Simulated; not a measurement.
```sh
dft run in.yaml --threads 4 --pin off --events-out ev --progress --plain --max-ram 9574MiB
```

```yaml
crystal:
  periodic: [false, false, false]
  atoms:
    - {symbol: C, position_ang: [0.025837, -0.154615, -1.691855]}
    - {symbol: O, position_ang: [-0.471973, 0.823185, -1.212736]}
    - {symbol: H, position_ang: [0.552536, -0.903847, -1.069534]}
    - {symbol: H, position_ang: [-0.017519, -0.355242, -2.780619]}
    - {symbol: Se, position_ang: [0.495073, 0.414832, 2.255890]}
    - {symbol: H, position_ang: [0.358579, -0.204142, 3.580861]}
    - {symbol: H, position_ang: [-0.957910, 0.481890, 2.086695]}
basis:
  gaussian: {orbitals: "def2-TZVPPD.json"}
hamiltonian: {xc: pbe, dispersion: d4}
```

Geometry: a pair of rigid molecules at a changed separation.

Work out the structure from the coordinates.

Formula CH₄OSe. SMILES: `C=O.[SeH2]`. Judged by distances it falls into 2 fragments: CH2O, H2Se. It has no ring. Among its groups: aldehyde. Coordination: 1 C trigonal planar; 1 Se bent.

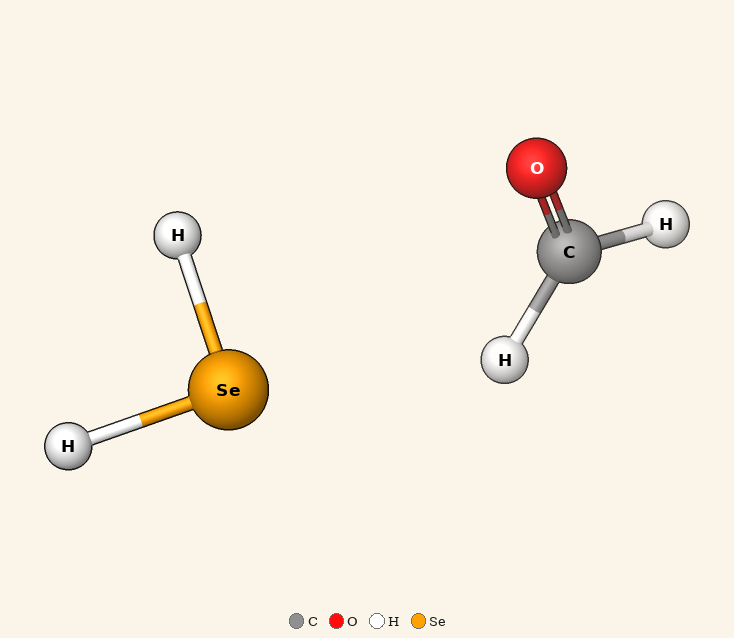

The PBE-D4/def2-TZVPPD run behind this (7 atoms in its input) took 1.3 s of wall time on 4 threads of Intel Xeon Platinum 8259CL. The host was shared, and the program was a development build.
